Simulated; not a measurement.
# Hg2H2O: from a guess to a relaxed structure, part 3 of 4

Aim: relax a trial structure of Hg2H2O and see where it ends.

DFT PBE, scalar-relativistic, plane waves, PAW. The steps go on from the part before.

### Step 4. Final relaxation

The end of the coarse run is made exact in the group found at a tolerance of 0.06 Å and reduced to its primitive cell.

input.yaml

```yaml
crystal:
  lattice:
    - [3.345156636, 0.0, 0.0]
    - [-1.672578318, 2.8969906264, 0.0]
    - [0.0, 0.0, 7.3936170004]
  atoms:
    - { symbol: Hg, position: [0.3333333333, 0.6666666667, 0.2079303002] }
    - { symbol: Hg, position: [0.6666666667, 0.3333333333, 0.7920696998] }
    - { symbol: H, position: [0.3333333333, 0.6666666667, 0.7008020403] }
    - { symbol: H, position: [0.6666666667, 0.3333333333, 0.2991979597] }
    - { symbol: O, position: [0.0, 0.0, 0.0] }
basis:
  ecutwfc: 420
kpoints:
  mp_grid: { grid: [12, 12, 6] }
hamiltonian:
  xc: pbe
scf:
  occupations: { method: gaussian, width: 0.1 }
output:
  forces: true
  stress: true
  eigenvalues: true
relax:
  adjacent_minimum: "off"
  f_tol: 0.01
  max_steps: 80
  cell: { stress_tol: 0.05 }
```

Command:

```
$ dft run input.yaml --threads 1 --pin off --max-ram 2048MiB --backend cpu --events-out ev --progress --plain --runs-dir out
```

Standard output:

```text
Warning: RAYON_NUM_THREADS=1 ignored (pool sized by the plan → 1); use --threads N
Engine: dft, aarch64-unknown-linux-gnu
Pseudopotentials: kind: paw
Pseudopotential: Hg, paw, valence charge 20, recommended cutoff 420 eV (normal), Hg.paw
Pseudopotential: H, paw, valence charge 1, recommended cutoff 420 eV (normal), H.paw
Pseudopotential: O, paw, valence charge 6, recommended cutoff 420 eV (normal), O.paw
Functional definition: PBE
  parameter kappa = 0.804
  parameter beta = 0.06672455060314922
  exchange = pbe_x(kappa = kappa, mu = beta*pi^2/3)
  correlation = pbe_c(beta = beta)
Crystal: 5 atoms, lattice volume = 71.651 Å³
Basis set: ecut = 420 eV, 1417 PW (Γ), exchange–correlation on 48×48×100 points (8 copies of the dense FFT grid, shifted against one another)
Bands: 29, of which v1, the nominal top of the filled ones, is band 24 counted from 1 (23 counted from 0)
Symmetry: 12 space group operations
Space group: P-3m1 (ITA 164), of the structure as read, at distance tolerance 4.2e-5 Å
k-points: 100 of 864
Non-local potential: Hg, projectors of the file, l = 0: 3, l = 1: 2, l = 2: 2, l = 3: 1
Non-local potential: H, projectors of the file, l = 0: 2, l = 1: 1
Non-local potential: O, projectors of the file, l = 0: 2, l = 1: 2, l = 2: 1
PAW form: soft (Blöchl's): semilocal exchange-correlation on the pseudo side does not see the compensation charge
PAW one-centre angular grid: Hg, 590 points (default); XC on 64 Gauss nodes
PAW one-centre angular grid: H, 110 points (default); XC on 64 Gauss nodes
PAW one-centre angular grid: O, 110 points (default); XC on 64 Gauss nodes
Initial density: superposition of atomic densities (neutral atoms: chi_scale 0, normalization atom), corrected by the library's trained network
Initial wavefunctions: pseudopotential atomic-orbital guess
Functional: x = pbe(κ = 0.804, μ = 0.2195149727645171), c = pbe(β = 0.06672455060314922)
SCF iter   1: F=—  HF=-28222.004003 eV  |F-HF|=—  |Δ(HF+E_count)|=         —  Δρ=9.88e-3  dr2=8.79e-2  ethr=1.77e-3  ⟨swp⟩=5.4  Hψ=10989  notcnv=0
preconditioner: auto → none  [metal: Δε(μ)=0.091 eV  Ē_g=11.009 eV  σ=0.100 eV  W_gap=0.48  n_scr=24 (ndim 8)  ℏωp=24.8 eV  f_vac=0.152  D(μ)=0.25/eV (n_scr^D=0)  sad-step TF]
SCF iter   2: F=—  HF=-28221.992870 eV  |F-HF|=—  |Δ(HF+E_count)|=   1.11e-2  Δρ=4.84e-3  dr2=1.02e-2  ethr=1.83e-4  ⟨swp⟩=2.0  Hψ=4808  notcnv=0  defer=33
SCF iter   3: F=—  HF=-28221.990359 eV  |F-HF|=—  |Δ(HF+E_count)|=   2.51e-3  Δρ=1.41e-3  dr2=1.39e-3  ethr=2.12e-5  ⟨swp⟩=2.0  Hψ=4412  notcnv=0  defer=33
SCF iter   4: F=—  HF=-28221.990293 eV  |F-HF|=—  |Δ(HF+E_count)|=   6.57e-5  Δρ=7.03e-4  dr2=9.02e-4  ethr=2.90e-6  ⟨swp⟩=2.0  Hψ=4301  notcnv=0  defer=33
SCF iter   5: F=—  HF=-28221.990173 eV  |F-HF|=—  |Δ(HF+E_count)|=   1.20e-4  Δρ=2.23e-4  dr2=2.21e-5  ethr=1.88e-6  ⟨swp⟩=2.0  Hψ=3925  notcnv=0  defer=33
SCF iter   6: F=—  HF=-28221.990189 eV  |F-HF|=—  |Δ(HF+E_count)|=   1.60e-5  Δρ=4.71e-5  dr2=1.12e-6  ethr=4.60e-8  ⟨swp⟩=2.0  Hψ=4417  notcnv=0  defer=35
SCF iter   7: F=-28221.990191 eV  HF=-28221.990191 eV  |F-HF|=2.64e-7  |Δ(HF+E_count)|=   1.47e-6  Δρ=1.48e-5  dr2=6.92e-8  ethr=2.08e-10  ⟨swp⟩=7.3  Hψ=13539  notcnv=0
SCF 1 converged in 7 iterations: F = -28221.990191 eV  dr2 = 6.92e-8
relax step   1: F+E_penalty+E_count = -28221.99019121 eV  Δ(F+E_penalty+E_count) = +0.000e0 eV  max|allowed force component| = 3.559e-2 eV/Å  Δτ_max = 0.0000 Å  P = +0.217 GPa  Ω = 71.651 Å³  (7 SCF iters, dr2 threshold 1.00e-7 eV, accepted)
Crystal: 5 atoms, lattice volume = 72.367 Å³
Basis set: ecut = 420 eV, 1453 PW (Γ), exchange–correlation on 48×48×100 points (8 copies of the dense FFT grid, shifted against one another)
Initial density: handed on by an earlier stage of this run
Initial wavefunctions: those handed on with the density
iter 1 solved again at ethr=4.34e-6 eV; its pass at ethr=3.10e-3 eV (dr2=2.08e-3 eV) is discarded
SCF iter   1: F=—  HF=-28221.991221 eV  |F-HF|=—  |Δ(HF+E_count)|=         —  Δρ=1.92e-3  dr2=2.01e-3  ethr=4.34e-6  ⟨swp⟩=2.0  Hψ=14334  notcnv=0
preconditioner: auto → Resta (q_TF=auto, 2.548 Å⁻¹)  ε∞=6.1  [insulator: Δε(μ)=0.097 eV  Ē_g=10.975 eV  σ=0.100 eV  W_gap=0.50  n_scr=24 (ndim 8)  ℏωp=24.7 eV  f_vac=0.160  D(μ)=0.26/eV (n_scr^D=0)  ε∞_Penn≈6.1]
SCF iter   2: F=—  HF=-28221.990865 eV  |F-HF|=—  |Δ(HF+E_count)|=   3.56e-4  Δρ=9.63e-4  dr2=2.86e-4  ethr=4.18e-6  ⟨swp⟩=2.5  Hψ=4267  notcnv=0
SCF iter   3: F=—  HF=-28221.990839 eV  |F-HF|=—  |Δ(HF+E_count)|=   2.57e-5  Δρ=5.33e-4  dr2=1.59e-4  ethr=5.96e-7  ⟨swp⟩=2.0  Hψ=4503  notcnv=0
SCF iter   4: F=—  HF=-28221.990820 eV  |F-HF|=—  |Δ(HF+E_count)|=   1.94e-5  Δρ=1.36e-4  dr2=6.84e-6  ethr=3.32e-7  ⟨swp⟩=2.0  Hψ=3336  notcnv=0
SCF iter   5: F=—  HF=-28221.990821 eV  |F-HF|=—  |Δ(HF+E_count)|=   1.35e-6  Δρ=2.53e-5  dr2=5.80e-7  ethr=1.42e-8  ⟨swp⟩=2.3  Hψ=3880  notcnv=0
SCF iter   6: F=-28221.990821 eV  HF=-28221.990821 eV  |F-HF|=3.31e-8  |Δ(HF+E_count)|=   3.08e-7  Δρ=6.65e-6  dr2=5.21e-8  ethr=1.04e-9  ⟨swp⟩=5.0  Hψ=11274  notcnv=0
SCF 2 converged in 6 iterations: F = -28221.990821 eV  dr2 = 5.21e-8
relax step   2: F+E_penalty+E_count = -28221.99082134 eV  Δ(F+E_penalty+E_count) = -6.301e-4 eV  max|allowed force component| = 3.473e-2 eV/Å  Δτ_max = 0.0182 Å  P = -0.027 GPa  Ω = 72.367 Å³  energy of the carried Pulay correction = -1.147e-3 eV  (6 SCF iters, dr2 threshold 5.00e-7 eV, accepted)
Crystal: 5 atoms, lattice volume = 73.045 Å³
iter 1 solved again at ethr=1.12e-5 eV; its pass at ethr=3.10e-3 eV (dr2=5.39e-3 eV) is discarded
SCF iter   1: F=—  HF=-28221.992064 eV  |F-HF|=—  |Δ(HF+E_count)|=         —  Δρ=2.07e-3  dr2=5.16e-3  ethr=1.12e-5  ⟨swp⟩=2.0  Hψ=13937  notcnv=0
preconditioner: auto → none  [metal: Δε(μ)=0.092 eV  Ē_g=10.973 eV  σ=0.100 eV  W_gap=0.48  n_scr=24 (ndim 8)  ℏωp=24.6 eV  f_vac=0.166  D(μ)=0.27/eV (n_scr^D=0)]
SCF iter   2: F=—  HF=-28221.993273 eV  |F-HF|=—  |Δ(HF+E_count)|=   1.21e-3  Δρ=3.02e-3  dr2=1.42e-2  ethr=1.08e-5  ⟨swp⟩=2.1  Hψ=4415  notcnv=0  recentre
SCF iter   3: F=—  HF=-28221.991252 eV  |F-HF|=—  |Δ(HF+E_count)|=   2.02e-3  Δρ=1.21e-3  dr2=1.01e-3  ethr=1.08e-5  ⟨swp⟩=2.0  Hψ=4360  notcnv=0
SCF iter   4: F=—  HF=-28221.991110 eV  |F-HF|=—  |Δ(HF+E_count)|=   1.41e-4  Δρ=4.07e-4  dr2=4.80e-5  ethr=2.11e-6  ⟨swp⟩=1.6  Hψ=3344  notcnv=0
SCF iter   5: F=—  HF=-28221.991141 eV  |F-HF|=—  |Δ(HF+E_count)|=   3.09e-5  Δρ=7.20e-5  dr2=2.01e-6  ethr=9.99e-8  ⟨swp⟩=2.0  Hψ=3361  notcnv=0
SCF iter   6: F=-28221.991141 eV  HF=-28221.991141 eV  |F-HF|=1.57e-8  |Δ(HF+E_count)|=   2.74e-8  Δρ=8.42e-6  dr2=3.57e-8  ethr=1.93e-10  ⟨swp⟩=4.9  Hψ=13565  notcnv=0
SCF 3 converged in 6 iterations: F = -28221.991141 eV  dr2 = 3.57e-8
relax step   3: F+E_penalty+E_count = -28221.99114111 eV  Δ(F+E_penalty+E_count) = -3.198e-4 eV  max|allowed force component| = 2.146e-2 eV/Å  Δτ_max = 0.0297 Å  P = +0.015 GPa  Ω = 73.045 Å³  energy of the carried Pulay correction = -2.223e-3 eV  (6 SCF iters, dr2 threshold 9.28e-8 eV, accepted)
[... from here on, the SCF cycles and remarks between the steps are left out ...]
relax step   4: F+E_penalty+E_count = -28221.98999502 eV  Δ(F+E_penalty+E_count) = +1.146e-3 eV  max|allowed force component| = 7.128e-2 eV/Å  Δτ_max = 0.0039 Å  P = -0.397 GPa  Ω = 73.491 Å³  energy of the carried Pulay correction = -2.926e-3 eV  (6 SCF iters, dr2 threshold 9.22e-8 eV, rejected (line search))
relax step   5: F+E_penalty+E_count = -28221.99121815 eV  Δ(F+E_penalty+E_count) = -7.704e-5 eV  max|allowed force component| = 3.846e-3 eV/Å  Δτ_max = 0.0061 Å  P = +0.023 GPa  Ω = 73.174 Å³  energy of the carried Pulay correction = -2.426e-3 eV  (8 SCF iters, accepted)
relax step   6: F+E_penalty+E_count = -28221.99047081 eV  Δ(F+E_penalty+E_count) = +7.473e-4 eV  max|allowed force component| = 2.198e-3 eV/Å  Δτ_max = 0.0200 Å  P = -0.013 GPa  Ω = 73.822 Å³  energy of the carried Pulay correction = -3.444e-3 eV  (6 SCF iters, dr2 threshold 1.58e-8 eV, accepted)
relax step   7: F+E_penalty+E_count = -28221.99487613 eV  Δ(F+E_penalty+E_count) = -4.405e-3 eV  max|allowed force component| = 2.434e-3 eV/Å  Δτ_max = 0.0000 Å  P = +0.061 GPa  Ω = 73.822 Å³  stress off target by 1.46e-1 GPa  SCF on the basis re-selected at this cell (its energy is not comparable with the rows above)  (7 SCF iters)
relax step   8: F+E_penalty+E_count = -28221.99408738 eV  Δ(F+E_penalty+E_count) = +7.888e-4 eV  max|allowed force component| = 2.075e-3 eV/Å  Δτ_max = 0.0241 Å  P = +0.047 GPa  Ω = 74.684 Å³  energy of the carried Pulay correction = -1.374e-3 eV  (6 SCF iters, dr2 threshold 5.29e-8 eV, accepted)
relax step   9: F+E_penalty+E_count = -28221.99334513 eV  Δ(F+E_penalty+E_count) = +7.422e-4 eV  max|allowed force component| = 5.415e-4 eV/Å  Δτ_max = 0.0134 Å  P = +0.001 GPa  Ω = 75.191 Å³  energy of the carried Pulay correction = -2.210e-3 eV  (6 SCF iters, dr2 threshold 1.20e-8 eV, accepted)
relax step  10: F+E_penalty+E_count = -28221.99575816 eV  Δ(F+E_penalty+E_count) = -2.413e-3 eV  max|allowed force component| = 4.438e-4 eV/Å  Δτ_max = 0.0000 Å  P = +0.018 GPa  Ω = 75.191 Å³  stress off target by 6.17e-2 GPa  SCF on the basis re-selected at this cell (its energy is not comparable with the rows above)  (6 SCF iters)
relax step  11: F+E_penalty+E_count = -28221.99500749 eV  Δ(F+E_penalty+E_count) = +7.507e-4 eV  max|allowed force component| = 1.443e-3 eV/Å  Δτ_max = 0.0152 Å  P = +0.018 GPa  Ω = 75.755 Å³  energy of the carried Pulay correction = -8.880e-4 eV  (6 SCF iters, dr2 threshold 9.52e-9 eV, accepted)
relax step  12: F+E_penalty+E_count = -28221.99463677 eV  Δ(F+E_penalty+E_count) = +3.707e-4 eV  max|allowed force component| = 1.242e-3 eV/Å  Δτ_max = 0.0071 Å  P = +0.002 GPa  Ω = 75.990 Å³  energy of the carried Pulay correction = -1.269e-3 eV  (8 SCF iters, accepted)
iter 1 solved again at ethr=1.66e-7 eV; its pass at ethr=3.10e-3 eV (dr2=7.96e-5 eV) is discarded
SCF iter   1: F=—  HF=-28221.994043 eV  |F-HF|=—  |Δ(HF+E_count)|=         —  Δρ=2.48e-4  dr2=1.60e-6  ethr=1.66e-7  ⟨swp⟩=3.3  Hψ=18490  notcnv=0
preconditioner: auto → LDOS  [metal: Δε(μ)=0.050 eV  Ē_g=10.911 eV  σ=0.100 eV  W_gap=0.27  n_scr=24 (ndim 8)  ℏωp=24.1 eV  f_vac=0.199  D(μ)=0.35/eV (n_scr^D=2)  β→1.0]
SCF iter   2: F=—  HF=-28221.995969 eV  |F-HF|=—  |Δ(HF+E_count)|=   1.93e-3  Δρ=4.36e-5  dr2=1.73e-6  ethr=3.34e-9  ⟨swp⟩=2.6  Hψ=4582  notcnv=0
SCF iter   3: F=—  HF=-28221.995966 eV  |F-HF|=—  |Δ(HF+E_count)|=   3.28e-6  Δρ=2.22e-5  dr2=3.62e-7  ethr=3.34e-9  ⟨swp⟩=2.0  Hψ=4496  notcnv=0
SCF iter   4: F=—  HF=-28221.995969 eV  |F-HF|=—  |Δ(HF+E_count)|=   2.90e-6  Δρ=5.72e-6  dr2=2.69e-8  ethr=7.54e-10  ⟨swp⟩=2.0  Hψ=3192  notcnv=0
SCF iter   5: F=—  HF=-28221.995969 eV  |F-HF|=—  |Δ(HF+E_count)|=   2.27e-7  Δρ=1.56e-6  dr2=1.36e-9  ethr=5.59e-11  ⟨swp⟩=2.1  Hψ=3341  notcnv=0
SCF iter   6: F=-28221.995969 eV  HF=-28221.995969 eV  |F-HF|=2.55e-11  |Δ(HF+E_count)|=   7.16e-9  Δρ=1.26e-7  dr2=1.63e-11  ethr=1.00e-12  ⟨swp⟩=3.4  Hψ=12068  notcnv=0
SCF 13 converged in 6 iterations: F = -28221.995969 eV  dr2 = 1.63e-11
relax step  13: F+E_penalty+E_count = -28221.99596916 eV  Δ(F+E_penalty+E_count) = -1.332e-3 eV  max|allowed force component| = 1.220e-3 eV/Å  Δτ_max = 0.0000 Å  P = +0.006 GPa  Ω = 75.990 Å³  stress off target by 3.41e-2 GPa  SCF on the basis re-selected at this cell (its energy is not comparable with the rows above)  (6 SCF iters)
basis re-selected at this cell: Δ(F+E_penalty+E_count) = -1.332e-3 eV, ΔP = +0.004 GPa vs the last step (what re-selecting the basis moved, of the pressure what is left beyond the Pulay correction that the steps carried, after the strain that the cell walked since its last selection, with what the two solves' SCF thresholds leave and, on support functions, any second-order correction that the steps lacked; it is no measure of the basis error at this ecutwfc). This SCF's stress stands 3.41e-2 GPa from its target on what of the cell is left free (relax.cell.stress_tol is 5.00e-2 GPa) and its largest allowed force component is 1.22e-3 eV/Å (relax.f_tol is 1.00e-2 eV/Å): within both
SCF converged after 6 iterations
Free energy (F): -28221.995969 eV
Harris-Foulkes:  -28221.995969 eV  (|F-HF|=2.55e-11)
Internal energy: -28221.994203 eV  (E = F + TS)
E sigma→0 (E₀):  -28221.995086 eV
Entropy (-TS):   -0.001766 eV (-0.353 meV/atom)
Fermi energy:    8.574444 eV
--- Per-component energies (eV) ---
  E_band       = -983.455447
  E_kinetic    = 1401.946260
  E_local      = -8181.545613  (includes V_loc(G=0)·N_el)
  E_nonlocal   = 197.962356
  E_hartree    = 3576.333860
  E_xc         = -529.605554
  E_vxc        = -638.116489  (∫ρ·V_xc dr)
  E_paw        = -20046.413404  (= ΣΔE_a)
  E_vpaw       = -916.371534  (= ΣTr[D̂ρ^β])
  E_aug_tail   = 0.002203  (compensation charges beyond the density's cutoff)
  E_ewald      = -4640.674312
  E_smearing   = -0.001766  (= −TS)
  E_closure    = 0.000000  (closes the sum)
  Σ components = -28221.995969   (vs F -28221.995969, Δ=0.00e0)
--- Forces (eV/Å), atoms counted from 1 ---
  atom   1  Hg     0.00000000     0.00000000     0.00003697
  atom   2  Hg    -0.00000000    -0.00000000    -0.00003697
  atom   3  H     -0.00000000    -0.00000000    -0.00122037
  atom   4  H      0.00000000     0.00000000     0.00122037
  atom   5  O     -0.00000000    -0.00000000     0.00000000
  max |Σ_I F_I| component: 5.78e-19 eV/Å
--- Stress (GPa, compression-positive) ---
       -0.008063      -0.000000       0.000000
       -0.000000      -0.008063      -0.000000
        0.000000      -0.000000       0.034126
  P = ⅓ Tr σ = 0.0060 GPa (0.060 kbar)
--- Band table (eV; the first three rows and the last of 100) ---
  k-point 0: bands = ["-105.5465", "-105.5465", "-54.0285", "-54.0285", "-54.0282", "-54.0282", "-53.9790", "-53.9757", "-8.5056", "-0.0823", "0.6463", "1.9400", "1.9400", "2.1946", "2.1946", "2.7711", "2.7711", "2.8290", "2.8290", "2.8739", "3.3138", "6.5195", "7.7714", "7.7714", "9.8787", "14.7884", "15.2592", "17.0317", "17.5454"]
  k-point 1: bands = ["-105.5465", "-105.5465", "-54.0285", "-54.0285", "-54.0282", "-54.0282", "-53.9791", "-53.9757", "-8.5055", "-0.0970", "0.6639", "1.9399", "1.9399", "2.1946", "2.1946", "2.7715", "2.7715", "2.8288", "2.8288", "2.9031", "3.2871", "6.4599", "7.7711", "7.7711", "10.0738", "14.2158", "15.5254", "16.5500", "18.4564"]
  k-point 2: bands = ["-105.5465", "-105.5465", "-54.0285", "-54.0285", "-54.0282", "-54.0282", "-53.9791", "-53.9757", "-8.5054", "-0.1243", "0.6973", "1.9396", "1.9396", "2.1944", "2.1944", "2.7725", "2.7725", "2.8283", "2.8283", "2.9828", "3.2126", "6.3508", "7.7705", "7.7705", "10.5352", "13.3695", "15.7371", "16.2349", "19.7858"]
  k-point 99: bands = ["-105.5461", "-105.5461", "-54.0408", "-54.0408", "-54.0406", "-54.0398", "-53.9754", "-53.9754", "-8.0770", "1.2285", "1.2285", "1.9193", "1.9193", "1.9491", "2.4066", "2.5022", "2.8817", "2.8817", "3.0113", "5.2015", "5.2015", "6.9485", "7.6676", "7.6676", "9.8416", "9.8416", "12.7073", "13.5836", "16.5034"]
--- Relaxed structure (10 steps of the walk, 9 accepted, 3 SCFs on fresh bases) ---
  F+E_penalty+E_count = -28221.99596916 eV   max|allowed force component| = 1.220e-3 eV/Å   (the final SCF, on the basis selected at the relaxed cell)
  cell:  # Å, volume = 75.9900 Å³
    - [3.34046837249063, 6.370001936379552e-32, 5.997729095941785e-33]
    - [-1.670234186245315, 2.8929304711153447, 5.833325293412874e-34]
    - [1.3256453025375394e-32, 9.142381396810617e-33, 7.863409643580279]
  atoms:
    - { symbol: Hg, position: [0.33333333333333326, 0.6666666666666665, 0.1959026325846434] }
    - { symbol: Hg, position: [0.6666666666666665, 0.33333333333333326, 0.8040973674153564] }
    - { symbol: H, position: [0.33333333333333326, 0.6666666666666665, 0.7154921746979399] }
    - { symbol: H, position: [0.6666666666666665, 0.33333333333333326, 0.2845078253020601] }
    - { symbol: O, position: [-2.100993314542071e-33, -2.404373203250335e-34, 1.1731223539729995e-19] }
```

It took 2.2 min on 1 thread of Arm Neoverse V2, shared host; peak memory 0.45 GiB.

Relaxation path:

| step | energy from step 1 (eV/cell) | largest force component (eV/Å) | pressure (GPa) | volume (Å³) |
| --- | --- | --- | --- | --- |
| 1 | 0.0000 | 0.0356 | 0.22 | 71.65 |
| 2 | -0.0006 | 0.0347 | -0.03 | 72.37 |
| 3 | -0.0009 | 0.0215 | 0.01 | 73.04 |
| 4 | 0.0002 | 0.0713 | -0.40 | 73.49 |
| 5 | -0.0010 | 0.0038 | 0.02 | 73.17 |
| 6 | -0.0003 | 0.0022 | -0.01 | 73.82 |
| 7 | -0.0047 | 0.0024 | 0.06 | 73.82 |
| 8 | -0.0039 | 0.0021 | 0.05 | 74.68 |
| 9 | -0.0032 | 0.0005 | 0.00 | 75.19 |
| 10 | -0.0056 | 0.0004 | 0.02 | 75.19 |
| 11 | -0.0048 | 0.0014 | 0.02 | 75.76 |
| 12 | -0.0044 | 0.0012 | 0.00 | 75.99 |
| 13 | -0.0058 | 0.0012 | 0.01 | 75.99 |

Step 1 is the start. Steps 7, 10, 13 each repeat the geometry before them on a plane-wave basis chosen anew, so the energy can jump there without any move. Step 4 was tried and not accepted.

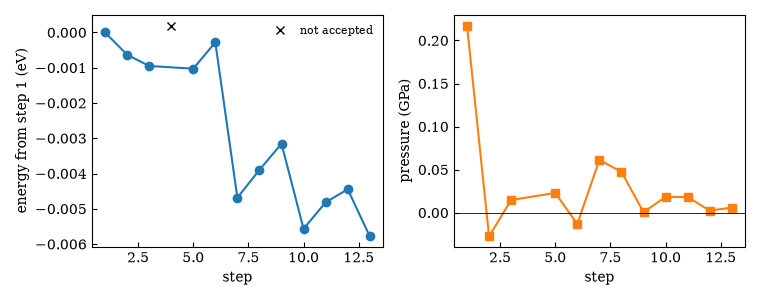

Energy and pressure along the relaxation.

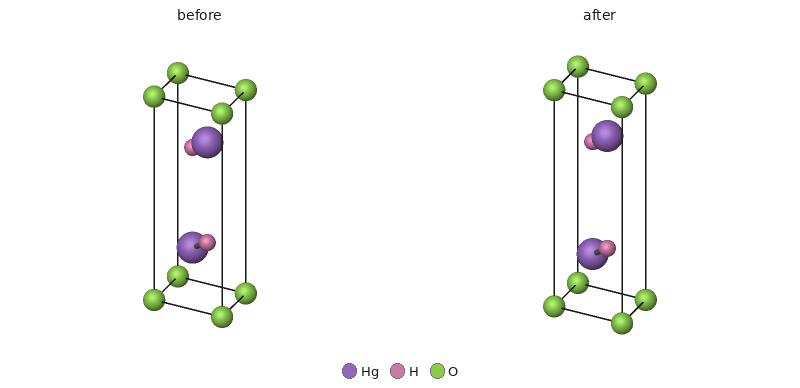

The structure before (left) and after (right) the relaxation, drawn at the same scale.

|  | before | after | change |
| --- | --- | --- | --- |
| a (Å) | 3.345 | 3.340 | -0.1 % |
| b (Å) | 3.345 | 3.340 | -0.1 % |
| c (Å) | 7.394 | 7.863 | +6.4 % |
| volume (Å³/atom) | 14.33 | 15.20 | +6.1 % |
| shortest distance (Å) | 2.046 | 2.051 | +0.2 % |
| space group (0.01 Å) | P-3m1 | P-3m1 | same |

Forces and stress were held to the start's 12 operations: a distortion of lower symmetry was not tested.

(Part 3 of 4 ends here.)
